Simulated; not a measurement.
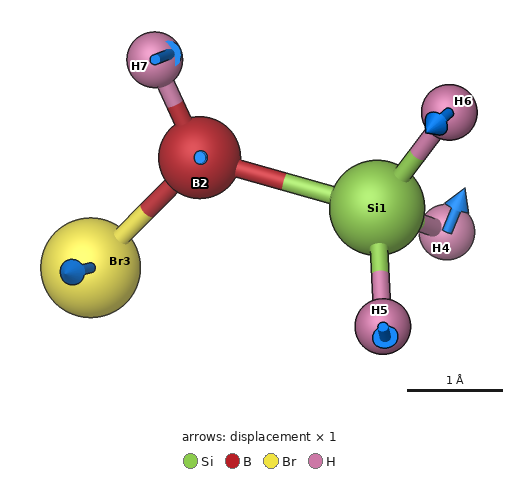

This is a relaxation of BSiH$_{4}$Br. The starting structure is drawn; blue arrows show the displacements, at their true length. The two geometries are superimposed by the best rigid fit.

The picture is a ball-and-stick view, seen at a tilt.

Method: RKS PBE0-D4/def2-TZVP. Set-up: force threshold 0.005 eV/Å; at most 200 steps.

### What happened in the run?

Over 26 accepted moves (28 points after the start) the energy falls by 5.31 kJ/mol. Largest force component: 0.45 eV/Å at the start, 0.00055 eV/Å at the end. The line search rejected the trial steps at points 13, 25 of the run, counted from 0. The forces were under the threshold at step 5 (counted from 0), but the run went on from there. Br3 moves most after the best rigid fit: 0.85 Å. By element the largest moves are Br 0.85 Å, H 0.79 Å, B 0.13 Å, Si 0.05 Å. Some distances before and after: Si1–B2 1.976 → 2.011 Å, B2–Br3 1.865 → 1.898 Å, Si1–H4 1.470 → 1.491 Å, B2–H7 1.176 → 1.193 Å. Bond angles that change, for instance: B2–Si1–H6 113.7° → 108.9°, H4–Si1–H5 106.2° → 109.2°, B2–Si1–H4 111.2° → 108.8°. Among other motions, groups turn about Si1–B2 by about 60°.

A run of the PBE0-D4/def2-TZVP relaxation behind this (7 atoms in its input) took 2.3 min of wall time on 2 threads of Intel Xeon Platinum 8175M. The command was `dft run in.yaml --threads 2 --pin off --events-out ev --progress --plain --max-ram 4352MiB`. The host was shared, and the program was a development build.
